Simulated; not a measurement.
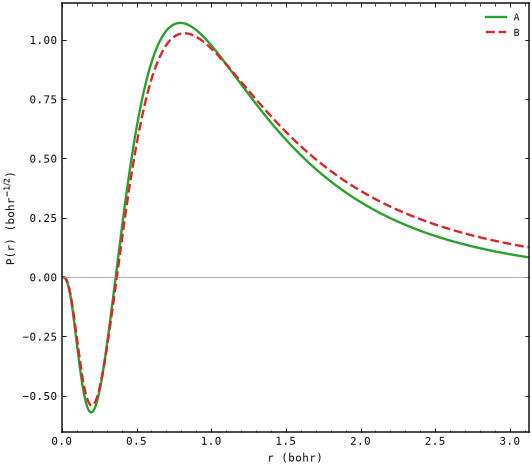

Two nuclei with the same 100 electrons, [Rn] 5f12 7s2 (5f5/2: 6, 5f7/2: 6), were computed: Md⁺; Z = 99.9 with 100 electrons. Method: Dirac Kohn-Sham, BLYP, spin-unpolarised, spherical densities, finite nucleus; computed with the in-house radial solver.

The plot shows P(r) = r R(r) of the 5f5/2 orbital in both runs (large components where relativistic).

**Which curve belongs to which run?**

A is Md⁺ (⟨r⟩ = 1.03 bohr, eigenvalue −19.1 eV); B is Z = 99.9 with 100 electrons (⟨r⟩ = 1.12 bohr, eigenvalue −4.47 eV). The larger nuclear charge pulls the orbital in.

Of two timed runs behind this, the shorter took 0.19 s of wall time and the longer 0.2 s, on one thread (processor not recorded).
